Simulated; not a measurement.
# H$_{4}$NOSi (SMILES N[SiH]O) (doublet): what the fields show

```xyz
7

N    -0.3625    0.5317    0.2064
O     0.7471   -1.9873    0.4171
Si    0.6610   -0.6310   -0.5653
H    -1.2165    0.2785    0.6979
H     0.1606   -1.2003   -1.8647
H    -0.3210    1.5216   -0.0084
H     1.0023   -1.8104    1.3315
```

Geometry: B3LYP-D3(BJ)/def2-SVP.

Theory: isolated molecule in a Gaussian basis; Kohn-Sham density functional theory, functional PBE0.

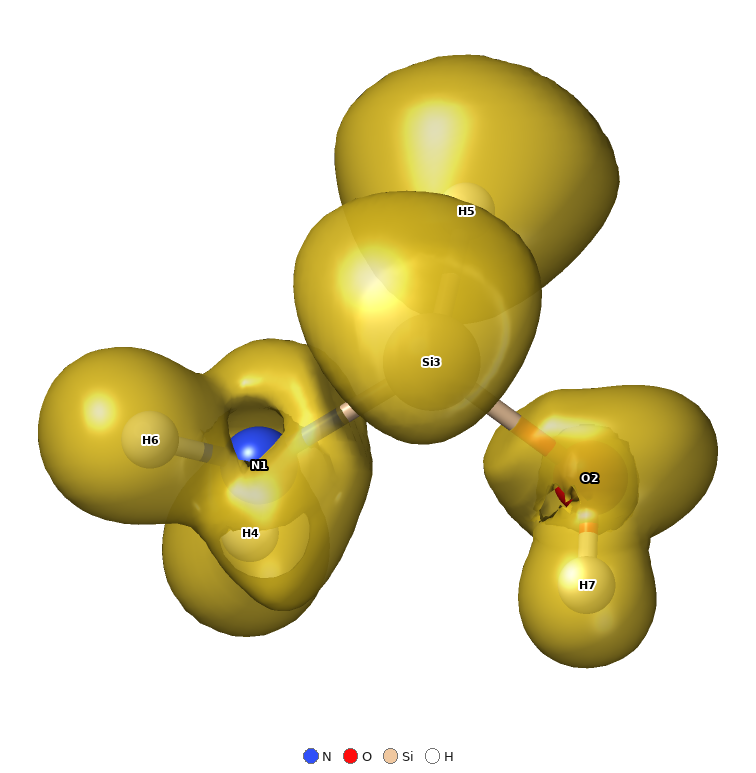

Figure 1. Isosurface of the ELF at 0.75 (yellow), seen across its widest extent. Core shells and regions of very low density are left out.

> Describe the localisation domains.

The surface consists of one region around a hydrogen nucleus, one lobe on Si, pointing away from the bonds (non-bonding electrons), one joined region spread over several atoms (H, N), in which their bonds and any lone pairs are merged and one joined region spread over several atoms (H, O), in which their bonds and any lone pairs are merged.


Si–O (1.68 Å): the ELF peaks at about 0.85 between the atoms, as expected for a polar covalent bond. Si–N (1.73 Å): the ELF peaks at about 0.90 between the atoms, as expected for a shared but strongly polarised pair.

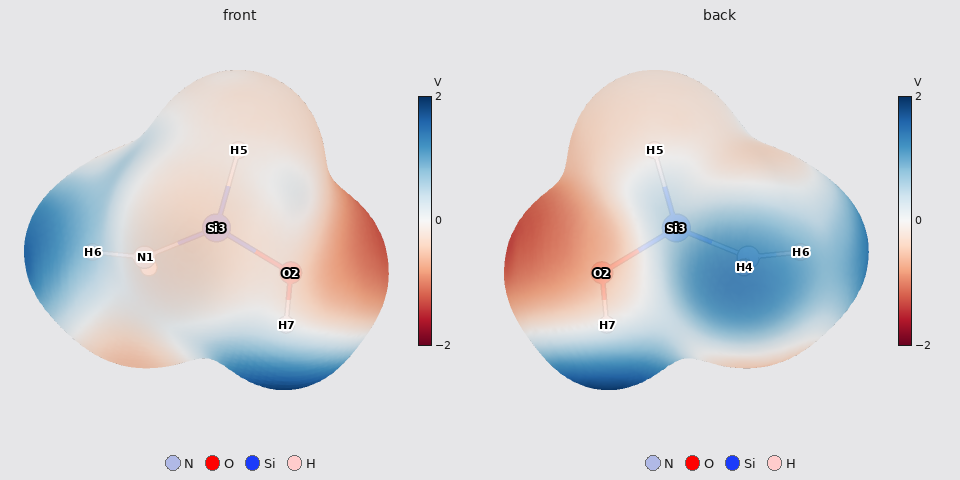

Figure 2. The molecular electrostatic potential painted on the density surface at 0.001 e/bohr³, seen from the front and from behind; the colour scale runs from red (negative) to blue (positive).

> Describe the electrostatic potential map.

The most negative region (about −1.3 V) lies over O2, the most positive (about +1.9 V) over H7. O2 is a likely acceptor of a hydrogen bond.

> What dipole moment does the calculation give?

Its dipole moment is 2.12 D.

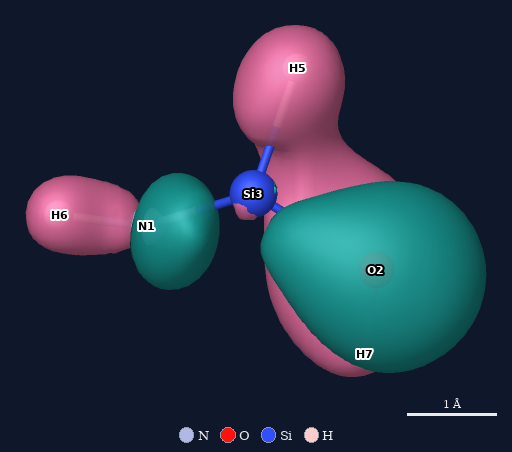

Figure 3. The HOMO−1 (β) at ±0.1 Å⁻³ᐟ² (teal and pink are the two phases), seen at a tilt.

> Where does this orbital lie, and at what energy?

By Hirshfeld shares it lies mainly on O2 (about 75 %); largely a lone pair of O2. Its energy is −9.49 eV.

Cost: the run behind this (7 atoms in its input) took 6 s on one thread of Arm Neoverse V2. Launch command: `dft run input.yaml --threads 1 --pin off --max-ram 2610MiB --events-out events.jsonl --progress --plain --runs-dir runs`. The host was shared, and the program was a development build.
